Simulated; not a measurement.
Single-point calculation, with input and output: GdMn

- system: GdMn (Pm-3m, 2 atoms in the cell)
- method: DFT PBE+U, scalar-relativistic, plane waves, PAW, Ueff = 6 eV on Gd f, spin-polarised

The structure was built on a prototype by a generator; it need not be a known phase. It belongs to a series of runs on one base structure; here: ferrimagnetic in the cell, signs +-. Figures and captions count atoms from 1; the log counts them from 0 in places.

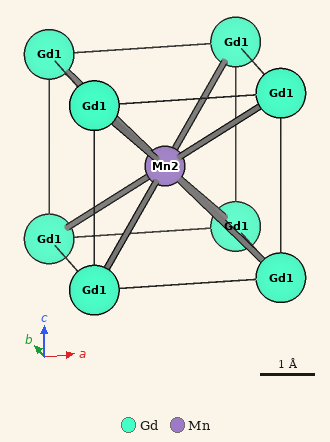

Figure 1. The input geometry (ball-and-stick view of the cell of the calculation, seen slightly off an axis; atoms are numbered from 1 in the order of the input). An atom can appear more than once, as a periodic image.

The input
```yaml
crystal:
  lattice:
    - [3.5623726939, 0.0, 0.0]
    - [0.0, 3.5623726939, 0.0]
    - [0.0, 0.0, 3.5623726939]
  atoms:
    - { symbol: Gd, position: [0.0, 0.0, 0.0], spin: 7.0 }
    - { symbol: Mn, position: [0.5, 0.5, 0.5], spin: -3.5 }
basis:
  ecutwfc: 420
  ecutrho_ratio: 4
kpoints:
  mp_grid: { grid: [8, 8, 8] }
hamiltonian:
  xc: pbe
  hubbard: { sites: [{ species: Gd, l: f, u_eff: 6.0 }] }
scf:
  occupations: { method: gaussian, width: 0.05 }
  lower_state_search: "off"
output:
  forces: true
  stress: true
  eigenvalues: true
  populations: true
  hubbard: { sites: [{ species: Gd, l: f }] }
  write_density: true
  write_potential: true
  elf: true
  volumetric_format: npy
magnetization:
  spin_polarized: true
checkpoint:
  read: start.run
  write: ck
  compress: false
  write_wavefunctions: false
  write_every: 100000
```

Machine: 2 threads of Arm Neoverse V2, 24 GiB of memory available, shared host.

Run as:
```bash
dft run input.yaml --threads 2 --pin off --max-ram 2662MiB --backend cpu --events-out ev --progress --plain --runs-dir out
```

What the program printed
```
Gd: projections on atomic orbitals take those of the free atom [Kr 4d10] 4f7 5s2 5p6 5d1 6s2, of charge +0.00 (hamiltonian.pseudopotentials.projection_atoms); the dataset's partial waves leave at most 2.5e-4 of an orbital's norm unspanned inside its sphere
Mn: projections on atomic orbitals take those of the free atom [Ne] 3s2 3p6 3d5 4s2, of charge +0.00 (hamiltonian.pseudopotentials.projection_atoms); the dataset's partial waves leave at most 9.0e-7 of an orbital's norm unspanned inside its sphere
Engine: dft, aarch64-unknown-linux-gnu
Pseudopotentials: kind: paw
Pseudopotential: Gd, paw, valence charge 18, recommended cutoff 420 eV (normal), Gd.paw
Pseudopotential: Mn, paw, valence charge 15, recommended cutoff 420 eV (normal), Mn.paw
Functional definition: PBE
  parameter kappa = 0.804
  parameter beta = 0.06672455060314922
  exchange = pbe_x(kappa = kappa, mu = beta*pi^2/3)
  correlation = pbe_c(beta = beta)
Crystal: 2 atoms, lattice volume = 45.208 Å³
Basis set: ecut = 420 eV, 895 PW (Γ), exchange–correlation on 48×48×48 points (8 copies of the dense FFT grid, shifted against one another)
Bands: 27, of which v1, the nominal top of the filled ones, is band 17 counted from 1 (16 counted from 0)
Symmetry: 48 space group operations
Space group: Pm-3m (ITA 221), of the structure as read, at distance tolerance 3.6e-5 Å
Magnetic group: BNS 221.92 (UNI 1594), of the structure as read, at distance tolerance 3.6e-5 Å
k-points: 35 of 512
Non-local potential: Gd, projectors of the file, l = 0: 3, l = 1: 2, l = 2: 2, l = 3: 3
Non-local potential: Mn, projectors of the file, l = 0: 3, l = 1: 2, l = 2: 3, l = 3: 1
PAW form: soft (Blöchl's): semilocal exchange-correlation on the pseudo side does not see the compensation charge
PAW one-centre angular grid: Gd, 590 points (default); XC on 64 Gauss nodes
PAW one-centre angular grid: Mn, 590 points (default); XC on 64 Gauss nodes
Initial density: read from a saved state, or passed on in memory by an earlier SCF of this step, an earlier step, the calling program or the single point that the run made first
Stability of the state it starts from, as read at its close in the collinear treatment: not read negative (Ritz values of 1 − χ₀K, real part plus size of imaginary part, from 0.46 to 0.93, by its mixing steps under the symmetry group of the SCF that read it); its run was given moments
Starting moments: Σ|m| = 10.5 μB on 2 of 2 sites; this step starts from the density that it was given
Initial wavefunctions: pseudopotential atomic-orbital guess
Functional: x = pbe(κ = 0.804, μ = 0.2195149727645171), c = pbe(β = 0.06672455060314922)
iter 1 solved again at ethr=5.98e-5 eV; its pass at ethr=3.10e-3 eV (dr2=1.97e-2 eV) is discarded
SCF iter   1: F=—  HF=-13230.516532 eV  |F-HF|=—  |Δ(HF+E_count)|=         —  Δρ=9.13e-3 (↑9.13e-3 ↓4.44e-3)  dr2=1.96e-2  dr2_m=1.72e-2  M=4.050 μB ∫|m|=11.324 μB  β_m=0.30  ethr=5.98e-5  ⟨swp⟩=1.9  Hψ=9743  notcnv=0
preconditioner: auto → Kerker (q_TF=auto, 2.589 Å⁻¹)  [metal: Δε(μ)=0.035 eV  Ē_g=12.085 eV  σ=0.050 eV  W_gap=0.35  n_scr=18 (ndim 8)  ℏωp=26.5 eV  f_vac=0.000  D(μ)=2.43/eV (n_scr^D=26)]
spin=Collinear: Kerker preconditioning applied to the charge; magnetization (m = ρ↑ − ρ↓) channel mixes plain (no charge-response kernel on spin).
SCF iter   2: F=—  HF=-13230.520123 eV  |F-HF|=—  |Δ(HF+E_count)|=   3.59e-3  Δρ=5.25e-3 (↑4.91e-3 ↓5.25e-3)  dr2=7.96e-4  dr2_m=1.04e-2  M=4.069 μB ∫|m|=11.336 μB  β_m=0.48  ethr=5.95e-5  ⟨swp⟩=2.1  Hψ=2768  notcnv=0
SCF iter   3: F=—  HF=-13230.525702 eV  |F-HF|=—  |Δ(HF+E_count)|=   5.58e-3  Δρ=4.42e-3 (↑4.42e-3 ↓2.17e-3)  dr2=4.80e-3  dr2_m=4.10e-3  M=4.112 μB ∫|m|=11.327 μB  β_m=0.70  ethr=2.41e-6  ⟨swp⟩=2.0  Hψ=3496  notcnv=0
SCF iter   4: F=—  HF=-13230.528588 eV  |F-HF|=—  |Δ(HF+E_count)|=   2.89e-3  Δρ=4.67e-4 (↑3.35e-4 ↓4.67e-4)  dr2=2.07e-4  dr2_m=5.62e-6  M=4.172 μB ∫|m|=11.331 μB  β_m=0.78  ethr=2.41e-6  ⟨swp⟩=2.6  Hψ=3716  notcnv=0
SCF iter   5: F=—  HF=-13230.528591 eV  |F-HF|=—  |Δ(HF+E_count)|=   2.69e-6  Δρ=1.81e-4 (↑1.55e-4 ↓1.81e-4)  dr2=3.48e-5  dr2_m=9.57e-7  M=4.174 μB ∫|m|=11.330 μB  β_m=0.78  ethr=6.28e-7  ⟨swp⟩=1.5  Hψ=2127  notcnv=0
SCF iter   6: F=—  HF=-13230.528596 eV  |F-HF|=—  |Δ(HF+E_count)|=   5.13e-6  Δρ=3.36e-5 (↑3.36e-5 ↓2.77e-5)  dr2=1.46e-6  dr2_m=4.77e-8  M=4.176 μB ∫|m|=11.329 μB  β_m=0.83  ethr=1.06e-7  ⟨swp⟩=2.0  Hψ=2493  notcnv=0
SCF iter   7: F=—  HF=-13230.528596 eV  |F-HF|=—  |Δ(HF+E_count)|=   2.08e-7  Δρ=2.23e-5 (↑2.23e-5 ↓1.82e-5)  dr2=7.24e-7  dr2_m=7.39e-9  M=4.176 μB ∫|m|=11.329 μB  β_m=0.92  ethr=4.41e-9  ⟨swp⟩=2.0  Hψ=2650  notcnv=0
SCF iter   8: F=-13230.528596 eV  HF=-13230.528596 eV  |F-HF|=3.42e-8  |Δ(HF+E_count)|=   2.13e-8  Δρ=5.09e-6 (↑5.09e-6 ↓4.21e-6)  dr2=4.50e-8  dr2_m=2.06e-10  M=4.176 μB ∫|m|=11.329 μB  ethr=3.03e-10  ⟨swp⟩=7.4  Hψ=11204  notcnv=0
the search or the solves at the SCF's close seem to have found levels that the self-consistency loop had missed (the run counts 2). By its estimate they hold under 1e-12 electrons; where the run keeps them, the occupations were computed again with them
SCF 1 converged in 8 iterations: F = -13230.528596 eV  dr2 = 4.50e-8
  greatest PAW one-centre occupation: 1.002 electrons in one spin orbital (limit 2), on the Mn atom at site 1 (counted from 0), in its partial waves of l = 1
```

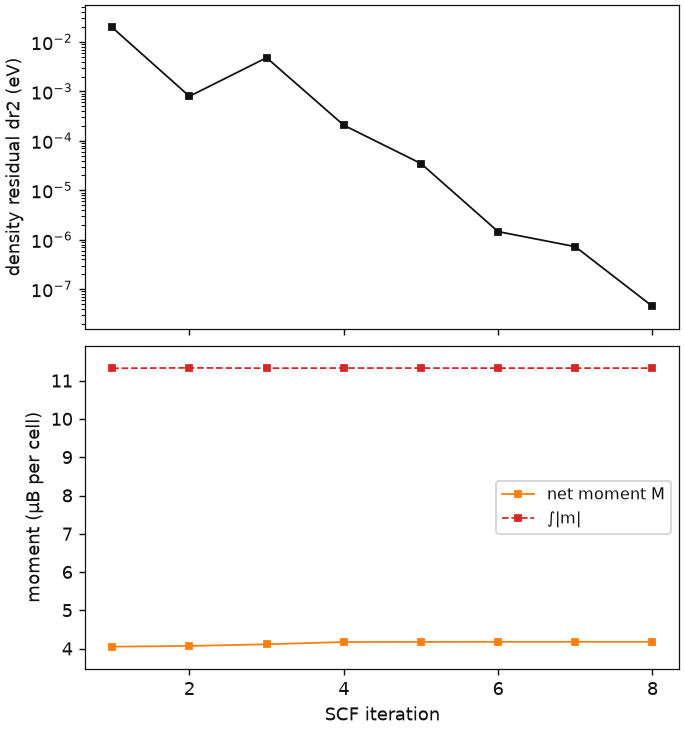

Figure 2. Convergence of the self-consistent field: density residual dr2 and magnetic moment against the SCF iteration. The residual comes down, with one marked jump up, by a factor of about 6, at step 3. The net moment goes from 4.0 to 4.2 μB per cell.

```
SCF converged after 8 iterations
Magnetization: 4.1756 μB (18.5878 up, 14.4122 down)
Absolute magnetization: 11.3293 μB (∫|ρ↑−ρ↓|, with the PAW one-centre terms)
Spin contamination: 3.4322 ħ² per cell (⟨S²⟩ above its minimum at these occupations)
Per-site moments (μB) at R_I (Å): [(7.360207996272234, 1.2726059158994802), (-3.5555051541382108, 1.2726059158994802)]
Free energy (F): -13230.528596 eV
Harris-Foulkes:  -13230.528596 eV  (|F-HF|=3.42e-8)
Internal energy: -13230.525320 eV  (E = F + TS)
E sigma→0 (E₀):  -13230.526958 eV
Entropy (-TS):   -0.003276 eV (-1.638 meV/atom)
Fermi energy:    13.831237 eV
--- Per-component energies (eV) ---
  E_band       = -279.317176
  E_kinetic    = 708.225709
  E_local      = -4004.991309  (includes V_loc(G=0)·N_el)
  E_nonlocal   = 532.556476
  E_hartree    = 1654.926334
  E_xc         = -346.841770
  E_vxc        = -398.150113  (∫ρ·V_xc dr)
  E_hubbard    = 0.063474  (on-site DFT+U / exact-exchange correction)
  E_vhub       = -20.906529  (the Hubbard potential's part of the band-sum identity)
  E_paw        = -7751.066089  (= ΣΔE_a)
  E_vpaw       = -405.913418  (= ΣTr[D̂ρ^β])
  E_aug_tail   = -0.000010  (compensation charges beyond the density's cutoff)
  E_ewald      = -4023.398135
  E_smearing   = -0.003276  (= −TS)
  E_closure    = 0.000000  (closes the sum)
  Σ components = -13230.528596   (vs F -13230.528596, Δ=0.00e0)
--- Forces (eV/Å), atoms counted from 1 ---
  atom   1  Gd     0.00000000     0.00000000    -0.00000000
  atom   2  Mn     0.00000000     0.00000000    -0.00000000
  max |Σ_I F_I| component: 6.74e-29 eV/Å
--- Stress (GPa, compression-positive) ---
       -0.028949       0.000000       0.000000
        0.000000      -0.028949       0.000000
        0.000000       0.000000      -0.028949
  P = ⅓ Tr σ = -0.0289 GPa (-0.289 kbar)
--- Band table (eV; the first three rows and the last of 70) ---
  k-point 0 ↑: bands = ["-63.3887", "-32.2016", "-32.2016", "-32.2016", "-31.2728", "-8.4980", "-8.4980", "-8.4980", "6.0121", "6.0121", "6.0121", "6.0407", "6.0407", "6.0407", "6.0685", "7.8728", "11.7123", "11.7123", "14.6382", "14.6382", "14.6382", "16.1211", "16.1211", "18.9301", "18.9301", "18.9301", "20.6017"]
  k-point 1 ↑: bands = ["-63.3887", "-32.2039", "-32.2015", "-32.2015", "-31.2679", "-8.5677", "-8.4927", "-8.4927", "6.0050", "6.0160", "6.0160", "6.0279", "6.0452", "6.0452", "6.0653", "8.1372", "11.8547", "11.8703", "14.6235", "14.6235", "14.7005", "15.9290", "16.1789", "17.9572", "17.9572", "18.8481", "19.8826"]
  k-point 2 ↑: bands = ["-63.3886", "-32.2094", "-32.2011", "-32.2011", "-31.2561", "-8.7319", "-8.4799", "-8.4799", "5.9882", "5.9996", "6.0211", "6.0211", "6.0574", "6.0607", "6.0607", "8.8628", "12.1571", "12.2686", "14.6093", "14.6093", "14.8614", "15.3873", "16.1400", "16.7328", "16.7328", "18.6394", "19.0256"]
  k-point 34 ↓: bands = ["-67.0997", "-35.8529", "-35.8529", "-35.8529", "-27.9514", "-6.4106", "-6.4106", "-6.4106", "11.3817", "11.3817", "11.3817", "12.1880", "12.1880", "12.6460", "12.6460", "12.6460", "15.7648", "17.3157", "17.3157", "17.3157", "17.4302", "17.4302", "17.4302", "18.2775", "21.6333", "21.6333", "21.6745"]
Occupation matrices written to [file]
--- Löwdin populations: 2 sites ---
  site symbol       q [e]    m [muB]
     0     Gd     18.3693     7.9182
     1     Mn     14.4829    -3.7683
  spilling = 0.004478 (of n_electrons = 33.000000)
--- Occupation matrices: 1 shell (run DFT+U table (all-electron-ortho-atomic); ε = 5.53e-5) ---
  Gd0 f_4F: site group Oh (m-3m)
  Gd0 f_4F up     Tr n = 6.9950  λ = 0.999 0.999 0.999 0.999 1.000 1.000 1.000  [xyz 1.00 (A2u 1.00) A2u(1.00) | 3× z3 0.33 (T1u 1.00) T1u(1.00) | 3× z(x2-y2) 0.33 (T2u 1.00) T2u(1.00)]
  Gd0 f_4F dn     Tr n = 0.0162  λ = 0.002 0.002 0.002 0.003 0.003 0.003 0.003  [3× z3 0.33 (T1u 1.00) T1u(1.00) | 3× z(x2-y2) 0.33 (T2u 1.00) T2u(1.00) | xyz 1.00 (A2u 1.00) A2u(1.00)]
  Tr n, λ and their labels are of the run-group-symmetrised matrices; stabiliser: 48 of 96 elements of G0×{1,Θ} (closed), max defect 3.9e-15 at τ = 1.2e-5
```

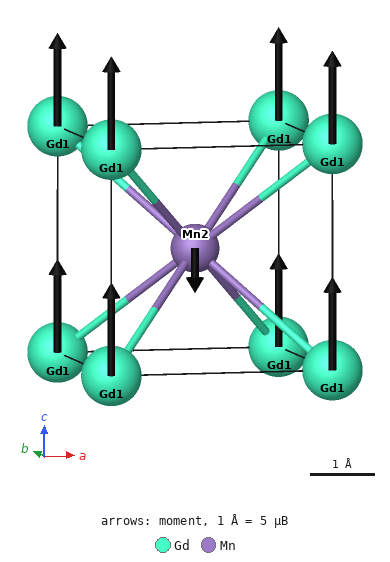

Figure 3. Magnetic moments of the sites as black arrows (ball-and-stick view of the cell of the calculation, seen slightly off an axis; atoms are numbered from 1 in the order of the input); small moments hardly show. The run is collinear, so the axis drawn is arbitrary. Site moments: Gd1 (7.36 μB); Mn2 (−3.56 μB). They are counted near the atoms and needn't add up to the moment of the cell.

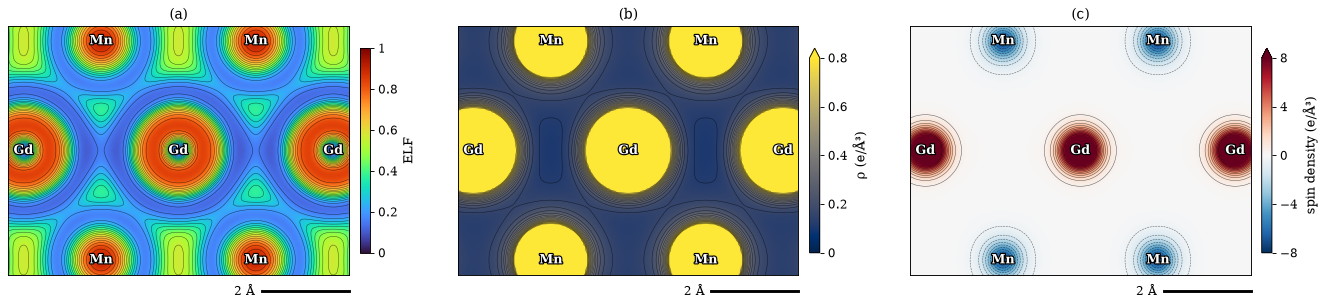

Figure 4. (a) electron localisation function; (b) valence electron density; (c) spin density on the (11̄0) plane of the conventional cell of the magnetic structure. Atoms in the plane: Gd and Mn. Gd–Mn (3.09 Å): the density is about 0.16 e/Å³ at the midpoint; the ELF is about 0.15 at the midpoint; no shared electron pair. Away from the nuclei the density in this plane falls to 0.1 e/Å³ at its lowest. The strong features right at Gd and Mn lie inside the PAW spheres (semicore, d or f shells) and say nothing about bonding. The spin density sits on Gd: +7.4 μB; Mn: −3.6 μB in one cell of 2 atoms: ferrimagnetic. The cell of the calculation (2 atoms) carries 4.2 μB net. The fields are those of the smooth PAW valence density.

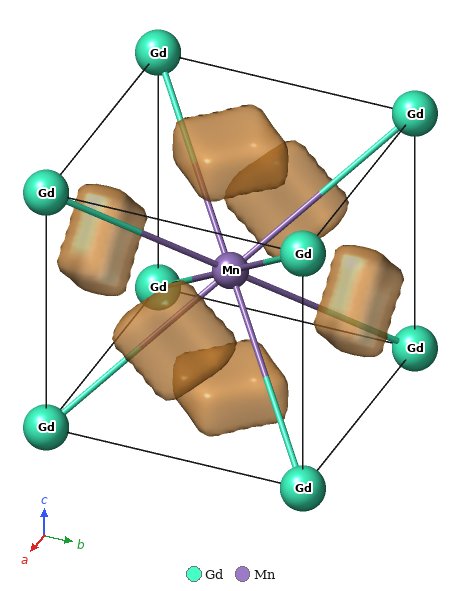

Figure 5. Isosurface of the ELF at 0.45 (orange), seen at an oblique angle. Core shells and regions of very low density are left out. Sticks mark near contacts. The outline is the cell set on symmetry axes of the magnetic structure. Along the contacts the grid gives the following. Gd–Mn (3.09 Å): the ELF is about 0.15 at the midpoint (no localised pair between them).

Key numbers

| quantity | value |
| --- | --- |
| outcome | converged |
| space group (tolerance 0.01 Å) | Pm-3m (221) |
| electrons treated | 33 |
| free energy | −13230.5286 eV |
| Fermi energy | 13.831 eV |
| gap on the k-point mesh | none (metallic) |
| net moment of the cell | 4.18 μB |
| integrated absolute moment | 11.33 μB |
| pressure | −0.03 GPa |
| largest force (length of the vector) | under 0.001 eV/Å |
| wall time | 3.1 s (CPU time 5.8 s) |
| peak memory | 0.41 GiB |

DFT+U on an f shell has many self-consistent states, and spin–orbit coupling is left out here.
